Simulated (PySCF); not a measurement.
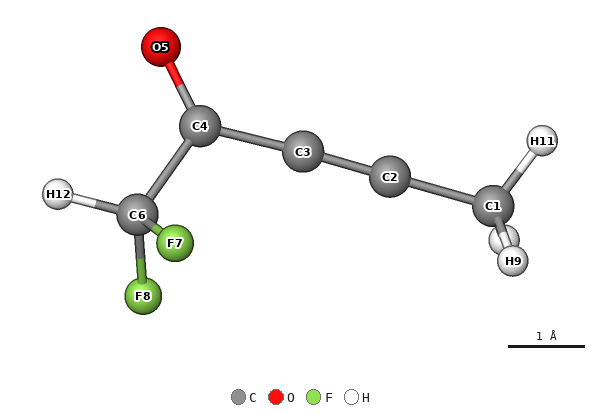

**Figure 1.** The structure (ball-and-stick view, seen at a tilt; atoms are numbered from 1 in the order of the input).

**Run report: C$_{5}$H$_{4}$F$_{2}$O, NMR shielding calculation**

System: C$_{5}$H$_{4}$F$_{2}$O.
Method: GIAO B97-2/pcSseg-1 NMR shielding, non-relativistic, gas phase (PySCF 2.14.0).

The geometry comes from this level: GFN2-xTB. Figures and captions count atoms from 1; the log counts them from 0 in places.

The input
```
{"job": {"kind": "nmr", "xc": "B97-2", "basis": "pcSseg-1", "pop": true}, "charge": 0, "multiplicity": 1}
C      2.541869    -0.505857    -0.011792
C      1.223987     0.055471    -0.082108
C      0.116964     0.531931    -0.144010
C     -1.205676     1.038292    -0.200622
O     -1.538393     2.163209    -0.469247
C     -2.267646    -0.045626     0.137625
F     -2.043729    -0.551912     1.373609
F     -2.174136    -1.083291    -0.727307
H      2.566319    -1.302742     0.730332
H      2.806426    -0.921806    -0.983731
H      3.265656     0.263870     0.252258
H     -3.290442     0.357775     0.098965
```

The first line tells a small driver script what to run in PySCF; the rest is the geometry in Å.

Machine: 1 CPU thread, shared host.

Command:
```bash
OMP_NUM_THREADS=1 python <driver script> task.json out
```

What the program printed
```
coarse grid: 11168 points
cycle   1  E = -467.3046545221  dE =  1.326e+00  |g| = 1.061e+00  |ddm| = 3.683e+00
cycle   2  E = -466.6634441260  dE =  6.412e-01  |g| = 2.121e+00  |ddm| = 3.152e+00
cycle   3  E = -467.4916846643  dE = -8.282e-01  |g| = 2.946e-01  |ddm| = 2.462e+00
cycle   4  E = -467.5073380180  dE = -1.565e-02  |g| = 1.238e-01  |ddm| = 3.598e-01
cycle   5  E = -467.5098712526  dE = -2.533e-03  |g| = 2.949e-02  |ddm| = 1.080e-01
cycle   6  E = -467.5099996136  dE = -1.284e-04  |g| = 1.735e-02  |ddm| = 3.278e-02
cycle   7  E = -467.5100714754  dE = -7.186e-05  |g| = 4.237e-03  |ddm| = 1.395e-02
cycle   8  E = -467.5100751589  dE = -3.683e-06  |g| = 9.879e-04  |ddm| = 4.066e-03
final grid: 111944 points
cycle   9  E = -467.5710102550  dE = -5.337e-05  |g| = 1.081e-02  |ddm| = 6.186e-02
cycle  10  E = -467.5709764900  dE =  3.376e-05  |g| = 1.732e-02  |ddm| = 2.051e-02
cycle  11  E = -467.5710252738  dE = -4.878e-05  |g| = 3.173e-03  |ddm| = 1.533e-02
cycle  12  E = -467.5710274312  dE = -2.157e-06  |g| = 3.962e-04  |ddm| = 2.701e-03
cycle  13  E = -467.5710274503  dE = -1.907e-08  |g| = 2.103e-04  |ddm| = 3.849e-04
cycle  14  E = -467.5710274586  dE = -8.362e-09  |g| = 9.710e-05  |ddm| = 2.245e-04
cycle  15  E = -467.5710274608  dE = -2.146e-09  |g| = 1.351e-05  |ddm| = 7.742e-05
cycle  16  E = -467.5710274608  dE = -4.354e-11  |g| = 2.172e-06  |ddm| = 1.696e-05
```

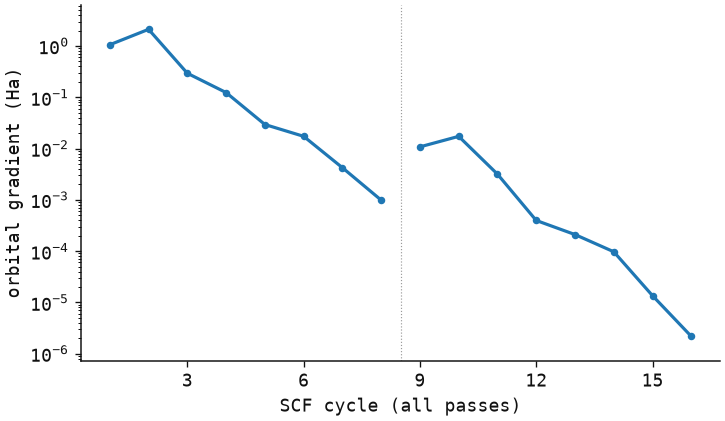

**Figure 2.** Convergence of the self-consistent field: orbital gradient against the SCF cycle. The dotted line marks the change from a coarse to the final integration grid. The first 8 cycles use a coarse grid, the final grid takes over at cycle 9, and the field converges after 16 cycles in all.

```
converged SCF energy = -467.5710274608

GIAO shielding tensors (ppm)
atom      isotropic    diamagn.    paramagn.     s11        s22        s33       span
  0 C      180.116     254.440     -74.325    172.404    173.826    194.117     21.713
  1 C       78.539     264.762    -186.223      5.691     18.068    211.859    206.167
  2 C      106.264     256.859    -150.595     24.524     26.675    267.594    243.070
  3 C        7.911     252.644    -244.733    -82.816     15.879     90.670    173.486
  4 O     -325.148     397.548    -722.696   -887.412   -454.156    366.124   1253.537
  5 C       68.624     237.824    -169.199     56.406     65.944     83.523     27.116
  6 F      307.503     475.825    -168.322    214.235    339.363    368.911    154.676
  7 F      307.500     475.745    -168.245    214.168    339.016    369.315    155.147
  8 H       29.443      29.887      -0.444     24.446     27.928     35.956     11.510
  9 H       29.427      28.743       0.684     24.854     27.501     35.926     11.072
 10 H       29.432      27.626       1.807     24.531     27.527     36.238     11.706
 11 H       26.030      27.029      -0.999     23.138     25.041     29.910      6.773
```

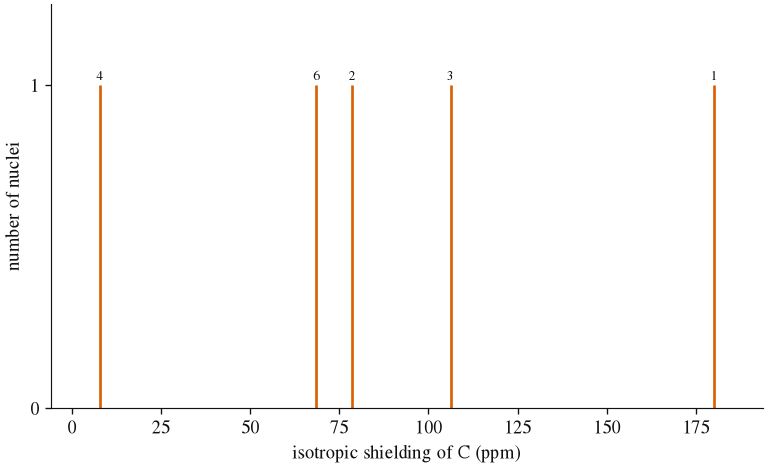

**Figure 3.** Isotropic shieldings of the carbon nuclei in this fixed geometry, labelled by atom number; shielding grows to the right, so chemical shift grows to the left. The least shielded is C4 (7.9 ppm), the most shielded C1 (180.1 ppm).

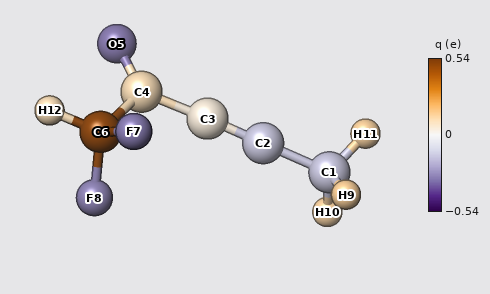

**Figure 4.** Mulliken charges, as the colour of each atom (ball-and-stick view, seen at a tilt; atoms are numbered from 1 in the order of the input; Mulliken charges depend strongly on the basis). By element: C −0.16 to +0.51, O −0.33, F −0.30 and H +0.10 to +0.15 e.

Key numbers

```csv
quantity,value
outcome,converged
total energy,−467.571027 hartree
HOMO,−7.93 eV
LUMO,−2.26 eV
dipole moment,3.01 D
"isotropic shielding, C",7.9 to 180.1 ppm
"isotropic shielding, O",−325.1 ppm
"isotropic shielding, F",307.5 ppm
"isotropic shielding, H",26.0 to 29.4 ppm
wall time,16 s
peak memory,0.73 GiB
```

Settings chosen away from the usual ones: B97-2/pcSseg-1.

Hardware used: one thread of Arm Neoverse V1. The machine was shared with other jobs.
